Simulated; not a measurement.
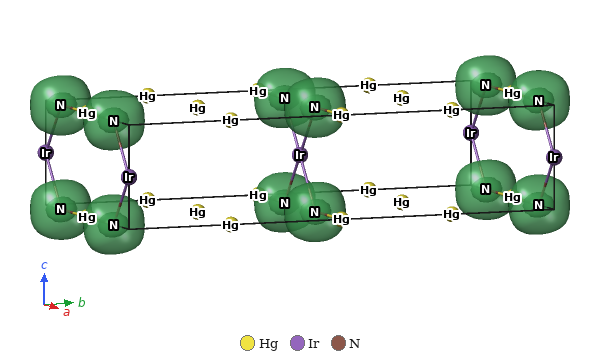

*Hg3IrN2. Isosurface of the ELF at 0.65 (green), seen slightly off an axis. Core shells and regions of very low density are left out. Sticks mark near contacts.*

Space group Cmmm; a generated structure, not necessarily the stable one; computed without spin polarisation.

The calculation used an electronic-structure code, DFT PBE, scalar-relativistic, plane waves, PAW.

In a PAW calculation such maps are meaningful between the atoms, not at the nuclei.

### Describe the localisation domains.

The ELF exceeds this value in four regions wrapped around N (the valence shell of each), counted in one cell of 12 atoms. Regions shared between cells count once.

Values along some short contacts:
Ir–N (1.95 Å): the ELF peaks at about 0.85 in the valence shell of N, 0.6 Å from its nucleus, and is about 0.25 at the midpoint. Hg–N (2.07 Å): the ELF peaks at about 0.85 in the valence shell of N, 0.6 Å from its nucleus, and is about 0.30 at the midpoint.

Time and hardware: the PBE single point behind this (6 atoms in its input) took 2.8 min of wall time on one thread of Arm Neoverse V1, with a peak memory of 0.95 GiB. The host was shared, so the time is rough. The program was a development build.
